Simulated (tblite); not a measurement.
# A workflow on CH3FSiZn

Wanted: a single-point energy (IPEA1-xTB), then the energy (IPEA1-xTB), then a single-point energy (IPEA1-xTB) of CH3FSiZn. The setting varied is the electronic temperature. The job is set up through a Python script.

The calculation is run with tblite 0.8.0.

10 further runs of the same task are left out: 10 set aside as unsound or not needed.

## (1) The system as given

CH3FSiZn has 7 atoms, charge 0, and is taken as a singlet. The shape comes from GFN2-xTB, which is rough for such elements, and wasn't checked as a minimum.

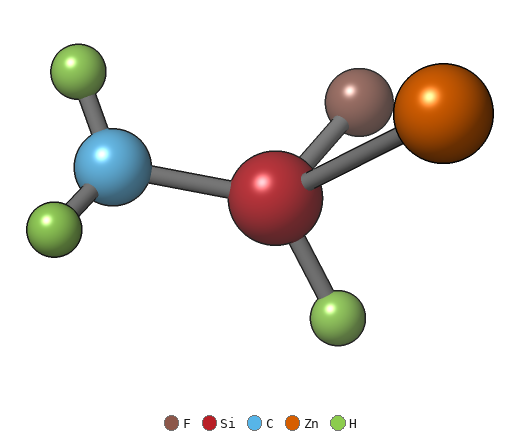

Viewed from a chosen angle; fluorine brown, silicon red, carbon blue, zinc orange, hydrogen green.

## (2) The energy at IPEA1-xTB (electronic temperature 50 K) (run 1)

Input file start.xyz:

```xyz
7
start geometry
F      0.926310    -1.556260    -0.470360
Si    -0.212620    -0.487380     0.035540
C     -0.181920     1.127970    -0.672250
Zn     1.003580    -1.136830     2.225600
H     -1.359440    -1.366430     0.239670
H      0.754710     1.571080    -0.973300
H     -0.930630     1.847850    -0.384900
```

Input file job.py:

```python
import json
import numpy as np
from tblite.interface import Calculator
from tblite.interface import symbols_to_numbers

symbols = list(map(str, np.loadtxt("start.xyz", skiprows=2, usecols=0, dtype=str, ndmin=1)))
numbers = np.array(symbols_to_numbers(symbols))
positions = np.loadtxt("start.xyz", skiprows=2, usecols=(1, 2, 3), ndmin=2) / 0.52917721

xtb = Calculator("IPEA1-xTB", numbers, positions, charge=0, uhf=0)
xtb.set("temperature", 50 * 3.166811563e-6)  # kelvin to hartree
sp = xtb.singlepoint()

print(f"total energy: {sp.get('energy') * 627.5095:.8f} kcal/mol")
eps = np.atleast_2d(sp.get("orbital-energies")) * 27.211386
occ = np.atleast_2d(sp.get("orbital-occupations"))
filled = occ.sum(axis=0) if eps.shape[0] == 1 else occ[0]
homo = np.nonzero(filled > 0.5)[0].max()
print("  MO   occupation   energy/eV")
for i in range(max(0, homo - 4), min(eps.shape[1], homo + 5)):
    print(f"{i + 1:4d} {filled[i]:10.4f} {eps[0, i]:12.4f}")
mu = sp.get("dipole") * 2.541746
print(f"Dipole moment: {np.linalg.norm(mu):.4f} D, components " + " ".join(f"{c:.4f}" for c in mu))
q = sp.get("charges")
print("Charges:", " ".join(f"{s}{i + 1}={c:+.4f}" for i, (s, c) in enumerate(zip(symbols, q))))
out = {k: np.asarray(sp.get(k)).tolist() for k in ("energy", "gradient", "charges", "dipole", "orbital-energies", "orbital-occupations")}
out.update(symbols=symbols, positions=(positions * 0.529177210903).tolist())
json.dump(out, open("results.json", "w"))
```

Launch:

```console
$ python job.py
```

The log of the run:

```text
------------------------------------------------------------
  cycle        total energy    energy error   density error
------------------------------------------------------------
      1     -11.93140382887  -1.2037432E+01   5.8284392E-01
      2     -11.82122962303   1.1017421E-01   2.9122666E-01
      3     -11.89344197349  -7.2212350E-02   3.7513573E-01
      4     -12.10206649971  -2.0862453E-01   6.3491399E-02
      5     -12.10745775984  -5.3912601E-03   2.3006947E-02
      6     -12.10791354354  -4.5578369E-04   1.3321267E-02
      7     -12.10802577587  -1.1223233E-04   2.4250639E-03
      8     -12.10803496116  -9.1852893E-06   4.5544442E-04
      9     -12.10803513922  -1.7806511E-07   1.1608604E-04
     10     -12.10803513846   7.6056494E-10   7.5660000E-05
     11     -12.10803514746  -8.9985797E-09   2.5782151E-05
     12     -12.10803514833  -8.6599705E-10   1.0777030E-05
------------------------------------------------------------

 total:                                   0.005 sec
total energy: -7597.90708191 kcal/mol
  MO   occupation   energy/eV
   6     2.0000     -14.3782
   7     2.0000     -13.8836
   8     2.0000     -12.3155
   9     2.0000     -11.0627
  10     2.0000      -9.7910
  11     0.0000      -7.3422
  12     0.0000      -6.1111
  13     0.0000      -5.4326
  14     0.0000      -4.6519
Dipole moment: 3.3306 D, components 0.0205 -0.7592 3.2429
Charges: F1=-0.2181 Si2=+0.1811 C3=-0.1508 Zn4=+0.1543 H5=-0.0363 H6=+0.0369 H7=+0.0329
```

It took 0.22 s on 1 thread of AMD EPYC 7R43 (Zen 3), shared host.

## (3) A single-point energy at IPEA1-xTB (run 2)

start.xyz, as its differences from that of step 2:

```diff
@@ -1,3 +1,3 @@
 7
-start geometry
+
 F      0.926310    -1.556260    -0.470360
```

Input file xtb_job.py:

```python
import json
import numpy as np
from tblite.interface import Calculator
from tblite.interface import symbols_to_numbers

symbols = list(map(str, np.loadtxt("start.xyz", skiprows=2, usecols=0, dtype=str, ndmin=1)))
numbers = np.array(symbols_to_numbers(symbols))
positions = np.loadtxt("start.xyz", skiprows=2, usecols=(1, 2, 3), ndmin=2) / 0.52917721

calc = Calculator("IPEA1-xTB", numbers, positions, charge=0, uhf=0)
calc.set("temperature", 300 * 3.166811563e-6)
wfn = calc.singlepoint()

print(f"total energy: {wfn.get('energy') * 27.211386:.8f} eV")
eps = np.atleast_2d(wfn.get("orbital-energies")) * 27.211386
occ = np.atleast_2d(wfn.get("orbital-occupations"))
filled = occ.sum(axis=0) if eps.shape[0] == 1 else occ[0]
homo = np.nonzero(filled > 0.5)[0].max()
print("  MO   occupation   energy/eV")
for i in range(max(0, homo - 4), min(eps.shape[1], homo + 5)):
    print(f"{i + 1:4d} {filled[i]:10.4f} {eps[0, i]:12.4f}")
mu = wfn.get("dipole") * 2.541746
print(f"Dipole moment: {np.linalg.norm(mu):.4f} D, components " + " ".join(f"{c:.4f}" for c in mu))
q = wfn.get("charges")
print("Charges:", " ".join(f"{s}{i + 1}={c:+.4f}" for i, (s, c) in enumerate(zip(symbols, q))))
out = {k: np.asarray(wfn.get(k)).tolist() for k in ("energy", "gradient", "charges", "dipole", "orbital-energies", "orbital-occupations")}
out.update(symbols=symbols, positions=(positions * 0.529177210903).tolist())
json.dump(out, open("results.json", "w"))
```

Launch:

```console
$ python xtb_job.py
```

The log of the run:

```text
------------------------------------------------------------
  cycle        total energy    energy error   density error
------------------------------------------------------------
      1     -11.93140382887  -1.2037432E+01   5.8284392E-01
      2     -11.82122962303   1.1017421E-01   2.9122666E-01
      3     -11.89344197349  -7.2212350E-02   3.7513573E-01
      4     -12.10206649971  -2.0862453E-01   6.3491399E-02
      5     -12.10745775984  -5.3912601E-03   2.3006947E-02
      6     -12.10791354354  -4.5578369E-04   1.3321267E-02
      7     -12.10802577587  -1.1223233E-04   2.4250639E-03
      8     -12.10803496116  -9.1852893E-06   4.5544442E-04
      9     -12.10803513922  -1.7806511E-07   1.1608604E-04
     10     -12.10803513846   7.6056494E-10   7.5660000E-05
     11     -12.10803514746  -8.9985797E-09   2.5782151E-05
     12     -12.10803514833  -8.6599705E-10   1.0777030E-05
------------------------------------------------------------

 total:                                   0.005 sec
total energy: -329.47641812 eV
  MO   occupation   energy/eV
   6     2.0000     -14.3782
   7     2.0000     -13.8836
   8     2.0000     -12.3155
   9     2.0000     -11.0627
  10     2.0000      -9.7910
  11     0.0000      -7.3422
  12     0.0000      -6.1111
  13     0.0000      -5.4326
  14     0.0000      -4.6519
Dipole moment: 3.3306 D, components 0.0205 -0.7592 3.2429
Charges: F1=-0.2181 Si2=+0.1811 C3=-0.1508 Zn4=+0.1543 H5=-0.0363 H6=+0.0369 H7=+0.0329
```

It took 0.22 s on 1 thread of AMD EPYC 7R43 (Zen 3), shared host.

## (4) The energy at IPEA1-xTB (electronic temperature 1000 K) (run 3)

Input file geom.xyz:

```xyz
7
start geometry
F      0.926310    -1.556260    -0.470360
Si    -0.212620    -0.487380     0.035540
C     -0.181920     1.127970    -0.672250
Zn     1.003580    -1.136830     2.225600
H     -1.359440    -1.366430     0.239670
H      0.754710     1.571080    -0.973300
H     -0.930630     1.847850    -0.384900
```

Input file run.py:

```python
import json
import numpy as np
from tblite.interface import Calculator
from tblite.interface import symbols_to_numbers

symbols = list(map(str, np.loadtxt("geom.xyz", skiprows=2, usecols=0, dtype=str, ndmin=1)))
numbers = np.array(symbols_to_numbers(symbols))
positions = np.loadtxt("geom.xyz", skiprows=2, usecols=(1, 2, 3), ndmin=2) / 0.52917721

xtb = Calculator("IPEA1-xTB", numbers, positions, charge=0, uhf=0)
xtb.set("temperature", 1000 * 3.166811563e-6)  # kB T in hartree
result = xtb.singlepoint()

print(f"Total energy: {result.get('energy') * 2625.4996:.8f} kJ/mol")
eps = np.atleast_2d(result.get("orbital-energies")) * 27.211386
occ = np.atleast_2d(result.get("orbital-occupations"))
filled = occ.sum(axis=0) if eps.shape[0] == 1 else occ[0]
homo = np.nonzero(filled > 0.5)[0].max()
print("  MO   occupation   energy/eV")
for i in range(max(0, homo - 4), min(eps.shape[1], homo + 5)):
    print(f"{i + 1:4d} {filled[i]:10.4f} {eps[0, i]:12.4f}")
mu = result.get("dipole") * 2.541746
print(f"Dipole moment: {np.linalg.norm(mu):.4f} D, components " + " ".join(f"{c:.4f}" for c in mu))
q = result.get("charges")
print("Charges:", " ".join(f"{s}{i + 1}={c:+.4f}" for i, (s, c) in enumerate(zip(symbols, q))))
out = {k: np.asarray(result.get(k)).tolist() for k in ("energy", "gradient", "charges", "dipole", "orbital-energies", "orbital-occupations")}
out.update(symbols=symbols, positions=(positions * 0.529177210903).tolist())
json.dump(out, open("results.json", "w"))
```

Launch:

```console
$ python run.py
```

The log of the run:

```text
------------------------------------------------------------
  cycle        total energy    energy error   density error
------------------------------------------------------------
      1     -11.93140382918  -1.2037432E+01   5.8284392E-01
      2     -11.82122952406   1.1017431E-01   2.9122688E-01
      3     -11.89344154385  -7.2212020E-02   3.7513569E-01
      4     -12.10206652283  -2.0862498E-01   6.3490996E-02
      5     -12.10745777302  -5.3912502E-03   2.3006991E-02
      6     -12.10791355215  -4.5577913E-04   1.3321345E-02
      7     -12.10802578416  -1.1223201E-04   2.4250750E-03
      8     -12.10803496972  -9.1855663E-06   4.5543216E-04
      9     -12.10803514777  -1.7804869E-07   1.1608626E-04
     10     -12.10803514701   7.6080475E-10   7.5660298E-05
     11     -12.10803515601  -8.9985690E-09   2.5783877E-05
     12     -12.10803515688  -8.6612673E-10   1.0777496E-05
------------------------------------------------------------

 total:                                   0.005 sec
Total energy: -31789.64146117 kJ/mol
  MO   occupation   energy/eV
   6     2.0000     -14.3782
   7     2.0000     -13.8836
   8     2.0000     -12.3155
   9     2.0000     -11.0627
  10     2.0000      -9.7910
  11     0.0000      -7.3422
  12     0.0000      -6.1111
  13     0.0000      -5.4326
  14     0.0000      -4.6519
Dipole moment: 3.3306 D, components 0.0205 -0.7592 3.2429
Charges: F1=-0.2181 Si2=+0.1811 C3=-0.1508 Zn4=+0.1543 H5=-0.0363 H6=+0.0369 H7=+0.0329
```

It took 0.2 s on 1 thread of AMD EPYC 7R43 (Zen 3), shared host.

## (5) Summary of results

```
                                  quantity         value
            run 1, IPEA1-xTB: total energy  -12.10804 Eh
           run 1, IPEA1-xTB: dipole moment        3.33 D
             run 1, IPEA1-xTB: HOMO energy      -9.79 eV
             run 1, IPEA1-xTB: LUMO energy      -7.34 eV
           run 1, IPEA1-xTB: HOMO–LUMO gap       2.45 eV
run 1, IPEA1-xTB: largest force on an atom    1.717 eV/Å
```

**Reading.** Mulliken charges (run 1, IPEA1-xTB) run from -0.22 on F1 to +0.18 on Si2. The largest force (run 3, IPEA1-xTB) is 1.72 eV/Å: the shape isn't a stationary point for this species at this level. The largest force (run 2, IPEA1-xTB) is 1.72 eV/Å: the shape isn't a stationary point for this species at this level. The largest force (run 1, IPEA1-xTB) is 1.72 eV/Å: the shape isn't a stationary point for this species at this level.
